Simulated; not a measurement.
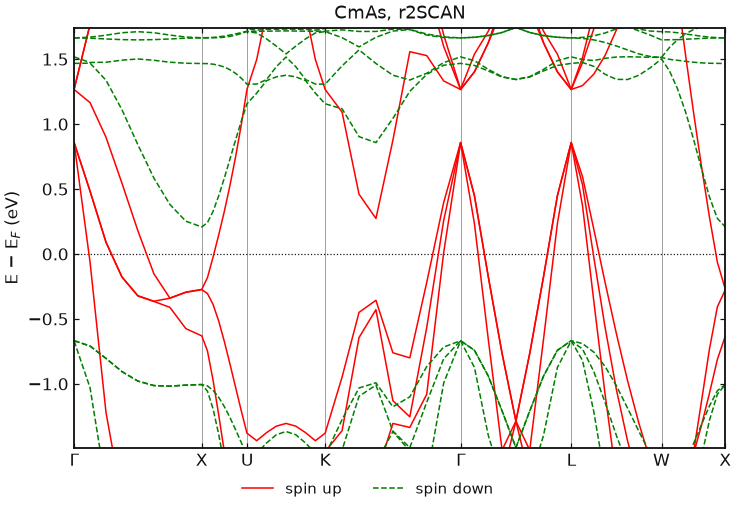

Band structure. Energies are counted from the Fermi level. The path runs straight from each named point to the next.

Question: What lattice type does the k path imply?

Answer: A face-centred cubic lattice: the path Γ–X–U–K–Γ–L–W–X runs through the special points of its Brillouin zone.

System: CmAs, space group Fm-3m, 4 atoms in the cell; a = 7.34 Å, b = 7.34 Å, c = 7.34 Å, α = 33.56°, β = 33.56°, γ = 33.56°.

Level of theory: DFT with r2SCAN, PAW plane waves, spin-polarised, 6×6×6 k mesh.

Question: What kind of electronic state is this?

Answer: A half-metal: spin-up bands cross the Fermi level, while the spin-down bands leave a gap of 0.88 eV along the path around it. The cell's moment is 14.0 μB, a whole number as a half-metal requires.

The run may have settled in a state above the lowest, so this need not be the ground state. The structure was built from a prototype or by substitution, so it need not be a known phase. Spin-orbit coupling is left out, which matters for Cm.

Cost: the run behind this (4 atoms in its input) took 2 min of wall time on one thread (processor not recorded). The program was a development build.
